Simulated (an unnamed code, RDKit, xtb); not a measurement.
# Isomers of C4H8OS2Si, a sample narrowed down, part 2 of 2

A sample of isomers of C4H8OS2Si is drawn. Aim: find which of them has the lowest free energy at 298.15 K, then its properties. The sample is small against all isomers, and the most stable one of this formula need not be in it.

xtb, the unnamed code and PySCF; isolated molecules. Earlier steps stand in the parts before.

## 9. Last filter: a higher level

Single points at CCSD(T)/def2-SVP + MP2/def2-TZVPP - MP2/def2-SVP on the refined geometries decide the order.

c699b, CCSD(T)/def2-SVP:

Contents of input.yaml:

```yaml
crystal:
  periodic: [false, false, false]
  atoms:
    - symbol: C
      position_ang: [2.329415, -1.505124, -1.965254]
    - symbol: C
      position_ang: [-1.345866, 0.715699, -0.939433]
    - symbol: C
      position_ang: [-0.133479, 1.291182, -0.215784]
    - symbol: C
      position_ang: [0.727660, 2.082740, -1.185238]
    - symbol: O
      position_ang: [1.869246, 1.855599, -1.461523]
    - symbol: S
      position_ang: [-0.831781, -0.537694, -2.168920]
    - symbol: S
      position_ang: [0.776366, -0.013148, 0.674148]
    - symbol: Si
      position_ang: [0.753785, -1.404423, -0.976340]
    - symbol: H
      position_ang: [3.126457, -1.970406, -1.364662]
    - symbol: H
      position_ang: [2.642817, -0.490610, -2.249386]
    - symbol: H
      position_ang: [2.181233, -2.111856, -2.872567]
    - symbol: H
      position_ang: [0.393541, -2.744741, -0.426948]
    - symbol: H
      position_ang: [-2.046975, 0.278052, -0.215044]
    - symbol: H
      position_ang: [-1.876597, 1.500127, -1.503871]
    - symbol: H
      position_ang: [-0.486836, 1.999190, 0.556675]
    - symbol: H
      position_ang: [0.176415, 2.941185, -1.653705]
basis:
  gaussian: {orbitals: def2-SVP}
correlation: {method: ccsd_t, frozen_orbitals: {O: 1, C: 1, S: 5, H: 0, Si: 5}}
```

Started as:

```console
$ dft run input.yaml --threads 4 --pin off --max-ram 7830MiB --events-out events.jsonl --progress --plain --runs-dir runs
```

Log (excerpt; [...] marks lines left out):

```text
Warning: RAYON_NUM_THREADS=4 ignored (pool sized by the plan → 4); use --threads N
Functional definition: HF
  name "HF"
[...]
1615 factors; integrals over basis functions are off by at most 1.2e-3 eV
[...]
mean field -35769.95899006 eV, -1314.5217471356 hartree, gradient 1.9e-6 eV, S^2 0.000000; 0 other end points of the search recorded, 0 dependent functions left out
20 core orbitals not correlated: weight in the atoms' cores, before any rotation towards them, 1.000 or more for the frozen orbitals, at most 0.000 for the correlated occupied ones
reference -35769.95899006 eV, -1314.5217471356 hartree; 23, 23 occupied and 121, 121 virtual orbitals, 1615 factors
second order -29.50169201 eV of doubles, -0.00000000 eV of singles
cycle   1  -30.47904957 eV  change   -9.8e-1 eV  update   1.4e-1
[...]
cycle   9  -31.51990319 eV  change   -2.6e-5 eV  update   3.2e-5
perturbative correction -1.11710641 eV, -0.0410529033 hartree
Total energy: -35802.59599965 eV, -1315.7211351161 hartree
```

Run time: 41 s. Hardware: 4 threads of Arm Neoverse V2, shared host; peak memory 1.7 GiB.

## 10. c699b at MP2/def2-TZVPP

input.yaml: that of step 9 with these lines changed.

```diff
@@ -36,3 +36,3 @@
 basis:
-  gaussian: {orbitals: def2-SVP}
-correlation: {method: ccsd_t, frozen_orbitals: {O: 1, C: 1, S: 5, H: 0, Si: 5}}
+  gaussian: {orbitals: def2-TZVPP}
+correlation: {method: mp2, frozen_orbitals: {O: 1, C: 1, S: 5, H: 0, Si: 5}}
```

Started as:

```console
$ dft run input.yaml --threads 4 --pin off --max-ram 7830MiB --events-out events.jsonl --progress --plain --runs-dir runs
```

Log:

```text
Warning: RAYON_NUM_THREADS=4 ignored (pool sized by the plan → 4); use --threads N
[... 2 set-up lines as earlier in the session ...]
  exchange = exact_x
  correlation = 0
2319 factors; integrals over basis functions are off by at most 1.0e-3 eV
mean field evaluation 1: about -35781.5219 eV, gradient 4.5e1 eV
mean field evaluation 2: about -35782.0684 eV, gradient 4.5e1 eV
mean field evaluation 4: about -35787.3179 eV, gradient 6.9e0 eV
mean field evaluation 8: about -35787.4834 eV, gradient 6.3e-1 eV
mean field evaluation 16: about -35787.4861 eV, gradient 5.7e-6 eV
mean field -35787.48608155 eV, -1315.1658558675 hartree, gradient 5.7e-6 eV, S^2 0.000000; 0 other end points of the search recorded, 0 dependent functions left out
20 core orbitals not correlated: weight in the atoms' cores, before any rotation towards them, 1.000 or more for the frozen orbitals, at most 0.000 for the correlated occupied ones
reference -35787.48608155 eV, -1315.1658558675 hartree; 23, 23 occupied and 350, 350 virtual orbitals, 2319 factors
second order -37.16340260 eV of doubles, -0.00000000 eV of singles
Total energy: -35824.64948414 eV, -1316.5315857226 hartree
```

It took 12 s on 4 threads of Arm Neoverse V2, shared host; peak memory 1.7 GiB.

## 11. c448a at CCSD(T)/def2-SVP

Contents of input.yaml:

```yaml
crystal:
  periodic: [false, false, false]
  atoms:
    - {symbol: C, position_ang: [-0.014851, 0.180646, -1.964099]}
    - {symbol: C, position_ang: [-0.892773, -0.870489, -1.363641]}
    - {symbol: C, position_ang: [-1.230206, -2.152061, 2.572708]}
    - {symbol: C, position_ang: [0.147991, -1.599872, 2.866586]}
    - {symbol: O, position_ang: [0.563083, 0.071698, -3.013260]}
    - {symbol: S, position_ang: [-1.221864, -3.207105, 1.073521]}
    - {symbol: S, position_ang: [0.789377, -0.608465, 1.464861]}
    - {symbol: Si, position_ang: [0.038620, -1.906050, -0.078152]}
    - {symbol: H, position_ang: [0.105430, 1.101217, -1.334258]}
    - {symbol: H, position_ang: [-1.747631, -0.417749, -0.836819]}
    - {symbol: H, position_ang: [-1.242593, -1.557654, -2.150575]}
    - {symbol: H, position_ang: [1.075945, -2.705032, -0.787152]}
    - {symbol: H, position_ang: [-1.962191, -1.339670, 2.450024]}
    - {symbol: H, position_ang: [-1.570228, -2.803730, 3.392765]}
    - {symbol: H, position_ang: [0.116450, -0.913973, 3.727565]}
    - {symbol: H, position_ang: [0.856136, -2.410696, 3.092918]}
basis:
  gaussian: {orbitals: def2-SVP}
magnetization: {spin_polarized: false, initial_magnetization: 0}
correlation: {method: ccsd_t, frozen_orbitals: {O: 1, C: 1, S: 5, H: 0, Si: 5}}
```

Started as:

```console
$ dft run input.yaml --threads 4 --pin off --max-ram 7830MiB --events-out events.jsonl --progress --plain --runs-dir runs
```

Log (excerpt; [...] marks lines left out):

```text
Warning: RAYON_NUM_THREADS=4 ignored (pool sized by the plan → 4); use --threads N
[... 2 set-up lines as earlier in the session ...]
[...]
1615 factors; integrals over basis functions are off by at most 1.2e-3 eV
[...]
mean field -35769.96843779 eV, -1314.5220943334 hartree, gradient 2.2e-6 eV, S^2 0.000000; 0 other end points of the search recorded, 0 dependent functions left out
20 core orbitals not correlated: weight in the atoms' cores, before any rotation towards them, 1.000 or more for the frozen orbitals, at most 0.000 for the correlated occupied ones
reference -35769.96843779 eV, -1314.5220943334 hartree; 23, 23 occupied and 121, 121 virtual orbitals, 1615 factors
second order -29.35706436 eV of doubles, -0.00000000 eV of singles
cycle   1  -30.39038342 eV  change    -1.0e0 eV  update   1.3e-1
[...]
cycle   9  -31.41431204 eV  change   -1.9e-5 eV  update   3.4e-5
perturbative correction -1.09867298 eV, -0.0403754871 hartree
Total energy: -35802.48142281 eV, -1315.7169244947 hartree
```

Wall time 41 s (4 threads of Arm Neoverse V2, shared host); peak memory 1.6 GiB.

## 12. Putting it together

Energies in kcal/mol from c699b; G adds the thermal terms to the CCSD(T)/def2-SVP + MP2/def2-TZVPP - MP2/def2-SVP energy. The columns left of the relaxed level are at the tight-binding geometries.

```csv
label,SMILES,spin,GFN2-xTB,HF/STO-3G,r2SCAN-D4/def2-SVP,PBE0-D3(BJ)/def2-SVP,HF/def2-SVP,MP2/def2-SVP,CCSD(T)/def2-SVP + MP2/def2-TZVPP - MP2/def2-SVP,G,share at equilibrium,T1
c699b,C[Si@@H]1SC[C@H](C=O)S1,singlet,0.0,0.0,0.0,0.0,0.0,0.0,0.0,0.0,73.3 %,0.013
c448a,O=CC[SiH]1SCCS1,singlet,-2.4,1.3,1.2,1.3,-0.2,3.1,0.1,0.6,26.7 %,0.013
c456a,C[C@]1(C=O)CS[SiH2]S1,singlet,-9.3,10.3,8.8,9.1,8.0,6.5,8.5,8.2,< 0.1 %,0.013
```

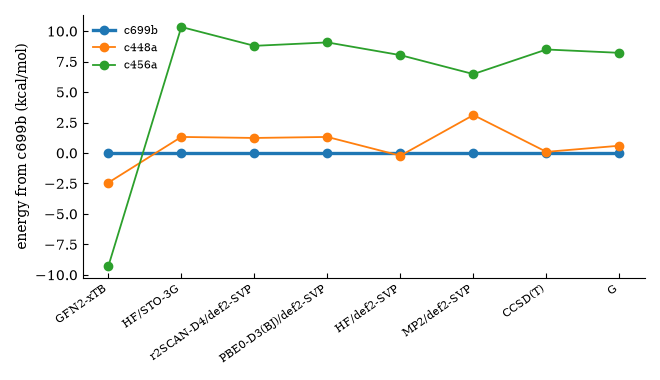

The finalists at each level, measured from c699b.

Lowest found: c699b, `C[Si@@H]1SC[C@H](C=O)S1`, a singlet. Bond lengths: C2–C3 1.525 Å, C3–C4 1.519 Å, C4–O5 1.196 Å, C2–S6 1.829 Å, C3–S7 1.822 Å, C1–Si8 1.863 Å, S6–Si8 2.165 Å, S7–Si8 2.159 Å, C1–H9 1.101 Å, C1–H10 1.099 Å, C1–H11 1.101 Å, Si8–H12 1.493 Å, C2–H13 1.099 Å, C2–H14 1.103 Å, C3–H15 1.106 Å, C4–H16 1.123 Å. Some angles: C2–C3–C4 110.2°, C2–C3–S7 111.0°, C4–C3–S7 113.7°, C3–C2–S6 110.7°, C3–C4–O5 126.1°, C2–S6–Si8 96.3°, C3–S7–Si8 94.7°, C1–Si8–S6 110.4°, C1–Si8–S7 115.6°, S6–Si8–S7 99.8°.

```xyz
16

C     2.3294   -1.5051   -1.9653
C    -1.3459    0.7157   -0.9394
C    -0.1335    1.2912   -0.2158
C     0.7277    2.0827   -1.1852
O     1.8692    1.8556   -1.4615
S    -0.8318   -0.5377   -2.1689
S     0.7764   -0.0131    0.6741
Si    0.7538   -1.4044   -0.9763
H     3.1265   -1.9704   -1.3647
H     2.6428   -0.4906   -2.2494
H     2.1812   -2.1119   -2.8726
H     0.3935   -2.7447   -0.4269
H    -2.0470    0.2781   -0.2150
H    -1.8766    1.5001   -1.5039
H    -0.4868    1.9992    0.5567
H     0.1764    2.9412   -1.6537
```

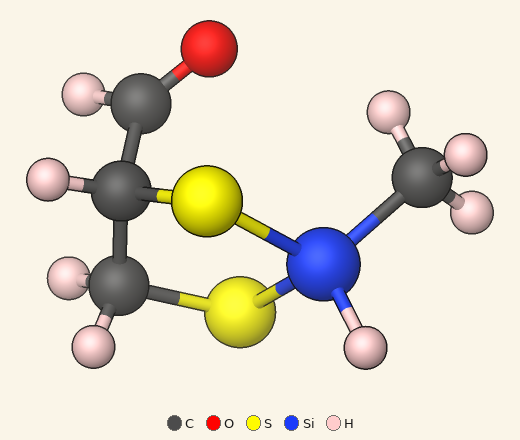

The lowest structure found, seen from a chosen angle (carbon dark grey, oxygen red, sulfur yellow, silicon blue, hydrogen pink).

## 13. Outcome

What follows sums up all 2 parts.

| quantity | value |
| --- | --- |
| lowest structure found | C[Si@@H]1SC[C@H](C=O)S1, singlet |
| next finalist | O=CC[SiH]1SCCS1, singlet, 0.6 kcal/mol higher in G |
| share at equilibrium, among the finalists | 73.3 % |
| funnel | 26 starts, 24 minima at GFN2-xTB, 14 screening runs, 4 relaxed, 3 ranked |

**Reading.** The lowest structure found is `C[Si@@H]1SC[C@H](C=O)S1`. Its margin of 0.6 kcal/mol is inside the likely error of CCSD(T)/def2-SVP + MP2/def2-TZVPP - MP2/def2-SVP with harmonic terms (about 1.5 kcal/mol), so the order of the first two is not settled. HF/STO-3G, r2SCAN-D4/def2-SVP, PBE0-D3(BJ)/def2-SVP and MP2/def2-SVP already put its bonding pattern lowest among the structures in one piece; GFN2-xTB favours the singlet C[C@]1(C=O)CS[SiH2]S1 (c456c, not a finalist); HF/def2-SVP favours the singlet O=CC[SiH]1SCCS1. 6 minima inside the window were never screened. The search is not exhaustive (a finite list of starts, one conformer a finalist), so a lower isomer can't be ruled out. Only 8 drawn patterns were tried, so whole families of isomers are missing, and the result ranks this sample alone.
